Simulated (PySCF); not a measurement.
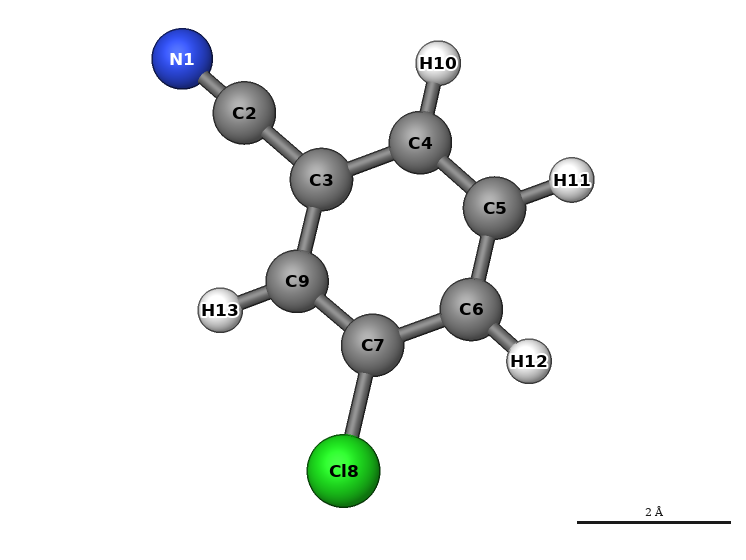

The view is orthographic, and the bar gives the scale. The geometry was computed by an optimisation with PBE0-D3(BJ)/def2-SVP. No frequency run is at hand to confirm it as a minimum.

Give an XYZ file in the frame of the picture: x to the right, y up, z towards the viewer, origin at the mean of the atomic positions.

```xyz
13
C7H4ClN
N   -2.56   2.28  -1.33
C   -1.74   1.57  -0.91
C   -0.73   0.70  -0.39
C    0.56   1.18  -0.17
C    1.54   0.32   0.33
C    1.23  -1.01   0.61
C   -0.06  -1.48   0.39
Cl  -0.44  -3.13   0.74
C   -1.05  -0.64  -0.11
H    0.80   2.22  -0.39
H    2.55   0.69   0.51
H    1.99  -1.69   1.01
H   -2.06  -1.02  -0.29
```

The PBE0-D3(BJ)/def2-SVP geometry optimisation behind this (13 atoms in its input) needed 46 s of wall time on one thread (processor not recorded).
